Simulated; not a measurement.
## Electronic structure of H2O2Zn···H2S in real space

The calculation's input:

```
crystal:
  periodic: [false, false, false]
  atoms:
    - { symbol: Zn, position_ang: [-0.454269, -0.712586, -0.957054] }
    - { symbol: O, position_ang: [0.237931, -1.673731, 0.460964] }
    - { symbol: O, position_ang: [-1.241766, 0.090898, -2.323453] }
    - { symbol: H, position_ang: [0.922121, 0.227637, 1.487052] }
    - { symbol: S, position_ang: [0.912559, 1.584753, 1.401063] }
    - { symbol: H, position_ang: [0.970863, -2.238187, 0.176651] }
    - { symbol: H, position_ang: [-1.10161, 1.047122, -2.337465] }
    - { symbol: H, position_ang: [-0.245827, 1.673991, 2.092343] }
basis:
  gaussian: { orbitals: def2-SVP }
hamiltonian:
  xc: b3lyp
  dispersion: d4
relax:
  f_tol: 0.03
  max_steps: 50
output:
  orbitals: {}
```

Run with:

```sh
dft run input.yaml --threads 2 --pin off --max-ram 3072MiB --backend cpu --events-out ev --progress --plain --runs-dir out
```

The fields are those of the relaxed geometry.

All numbers below come from an electronic-structure code, RKS B3LYP-D4/def2-SVP.

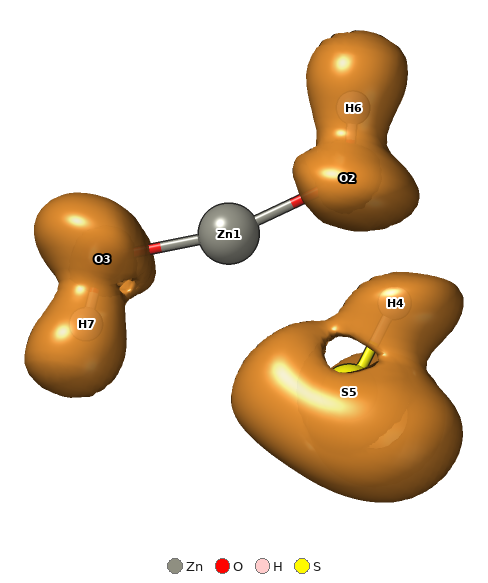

Figure 1. Isosurface of the ELF at 0.75 (orange), seen across its widest extent. Only the valence region is drawn (cores and ρ < 0.01 e/Å³ removed).

> What do the ELF domains correspond to?

The ELF exceeds this value in two joined regions spread over several atoms (H, O), in which their bonds and any lone pairs are merged and one joined region spread over several atoms (H, S), in which their bonds and any lone pairs are merged. Along the contacts the grid gives the following. Zn1···S5 (2.81 Å): the ELF dips to about 0.10 between them. Zn–O (1.79 Å): the ELF peaks at about 0.85 in the valence shell of O, 0.6 Å from its nucleus, and is about 0.20 at the midpoint.

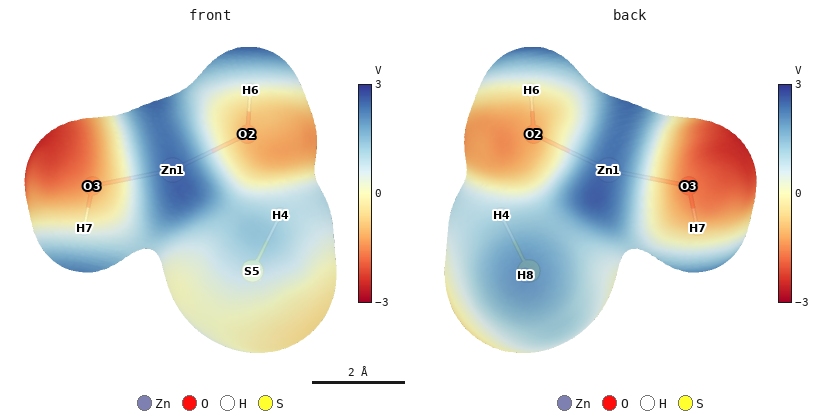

Figure 2. The electrostatic potential painted on the density surface at 0.004 e/bohr³, seen from the front and from behind; the colour scale runs from red (negative) to blue (positive).

> Which sites attract a positive test charge, and which a negative one?

A positive charge is drawn to the negative regions and a negative charge to the positive ones. The most negative region (about −2.5 V) lies over O3, the most positive (about +2.6 V) over Zn1 and H6. O3 is a likely acceptor of a hydrogen bond.

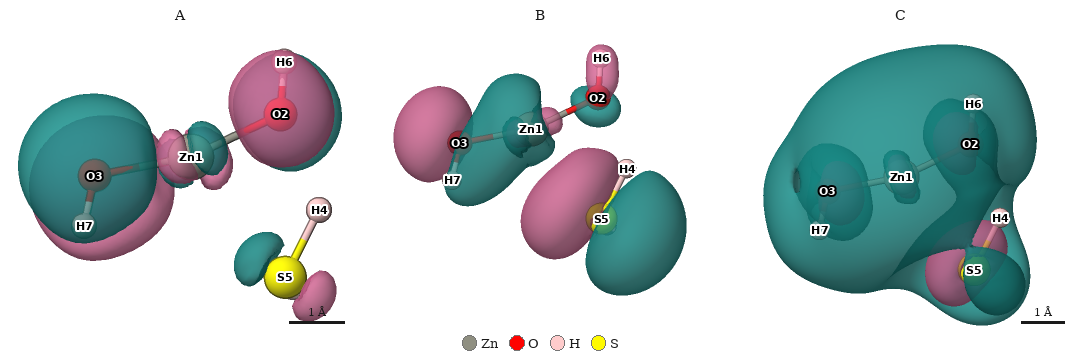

Figure 3. Three frontier orbitals at ±0.05 Å⁻³ᐟ² (teal and pink are the two phases), in no order.

> Order the three orbitals by energy and name them.

B is the HOMO−1 (−7.32 eV). By Hirshfeld shares it lies mainly on S5 (about 45 %), O3 (about 35 %) and Zn1 (about 10 %); largely a combination of lone pairs on S5 and O3. A is the HOMO (−6.90 eV). By Hirshfeld shares it lies mainly on O3 (about 70 %), O2 (about 15 %) and Zn1 (about 10 %); largely a lone pair of O3. C is the LUMO (−0.66 eV). It lies mainly on Zn1 (about 50 %), O3 (about 10 %), O2 (about 10 %), S5 (about 10 %) and H6 (about 5 %).

> What is the HOMO–LUMO gap?

6.24 eV between the orbital energies.

Timing: the B3LYP-D4/def2-SVP relaxation behind this (8 atoms in its input) took 36 s of wall time on 2 threads of Arm Neoverse V1, with a peak memory of 0.21 GiB. The host was shared, so the time is rough. The program was a development build.
